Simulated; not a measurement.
**C₃H₉FOSi (SMILES CO[Si](C)(C)F): density, localisation and related maps**

```yaml
atoms:
  - { symbol: C, position_ang: [0.4320, -1.6265, -2.7012] }
  - { symbol: C, position_ang: [-1.3897, 0.1904, 0.6268] }
  - { symbol: C, position_ang: [-2.7574, -1.8274, -1.3385] }
  - { symbol: F, position_ang: [-1.8456, 0.7078, -2.1351] }
  - { symbol: O, position_ang: [0.0518, -1.0416, -1.4765] }
  - { symbol: Si, position_ang: [-1.4684, -0.5005, -1.0946] }
  - { symbol: H, position_ang: [0.2503, -0.9467, -3.5529] }
  - { symbol: H, position_ang: [1.5091, -1.8530, -2.6663] }
  - { symbol: H, position_ang: [-0.1087, -2.5722, -2.8938] }
  - { symbol: H, position_ang: [-0.6104, 0.9653, 0.6966] }
  - { symbol: H, position_ang: [-2.3527, 0.6415, 0.9140] }
  - { symbol: H, position_ang: [-1.1497, -0.6014, 1.3541] }
  - { symbol: H, position_ang: [-2.7918, -2.1643, -2.3869] }
  - { symbol: H, position_ang: [-3.7598, -1.4526, -1.0763] }
  - { symbol: H, position_ang: [-2.5446, -2.7040, -0.7054] }
```

Geometry: B3LYP-D3(BJ)/def2-SVP.

Theory: isolated molecule in a Gaussian basis; Kohn-Sham density functional theory, functional PBE0.

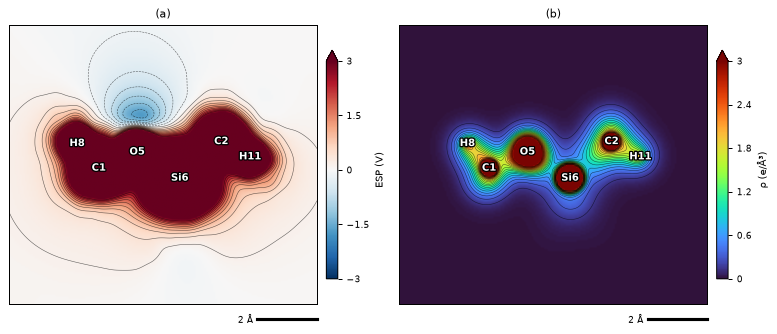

Figure 1. (a) molecular electrostatic potential; (b) total electron density on the plane of atoms O5, C1 and H8.

Interpret the plot.

Answer. Atoms in the plane: C, O, Si and H.
C–O (1.41 Å): ρ at the midpoint is about 2 e/Å³, with its minimum of 1.7 e/Å³ about 0.5 Å from C.
Si–O (1.66 Å): ρ at the midpoint is about 1.1 e/Å³.
C–Si (1.86 Å): ρ at the midpoint is about 1 e/Å³.
C–H (1.10 Å): ρ at the midpoint is about 2 e/Å³.
In this plane, outside the dense part of the molecule, the potential is most negative (−1.7 V) near O5.

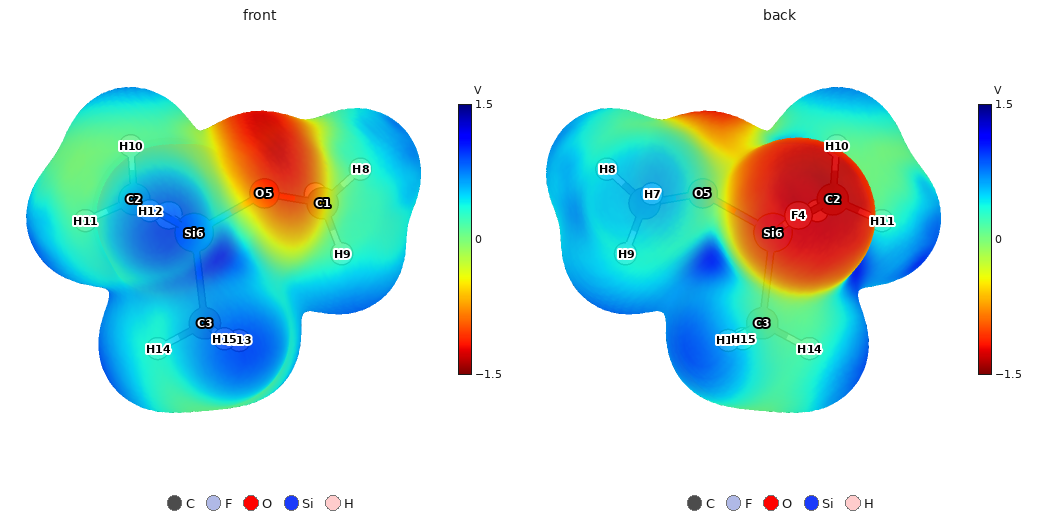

Figure 2. The electrostatic potential painted on the density surface at 0.002 e/bohr³, seen from the front and from behind; red is negative and blue positive.

Describe the electrostatic potential map.

Answer. The most negative region (about −1.3 V) lies over F4 and O5, the most positive (about +1.0 V) over Si6 and H11.

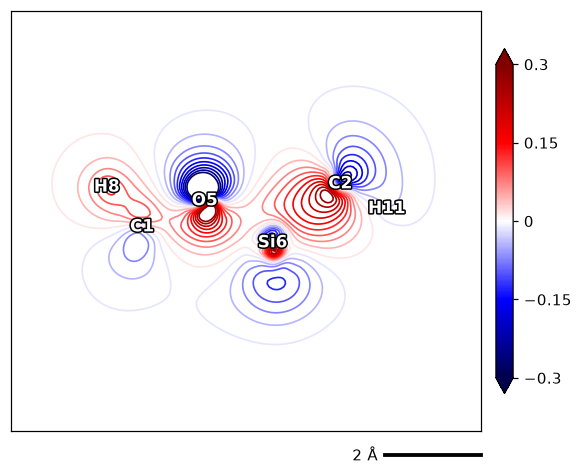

Figure 3. The HOMO on the plane of atoms C2, Si6 and O5 (values in Å⁻³ᐟ²; the overall sign is arbitrary).

Where does this orbital lie, and at what energy?

Answer. Its weight (Hirshfeld) is mainly on O5 (about 45 %), C3 (about 15 %), C1 (about 10 %), Si6 (about 10 %) and H9 (about 5 %). Its energy is −8.25 eV.

Run time: the run behind this (15 atoms in its input) took 5.1 s (wall time) on 4 threads of Arm Neoverse V1. Launch command: `dft run input.yaml --threads 4 --pin off --max-ram 7830MiB --events-out events.jsonl --progress --plain --runs-dir runs`. The host was shared, so the time is rough. The program was a development build.
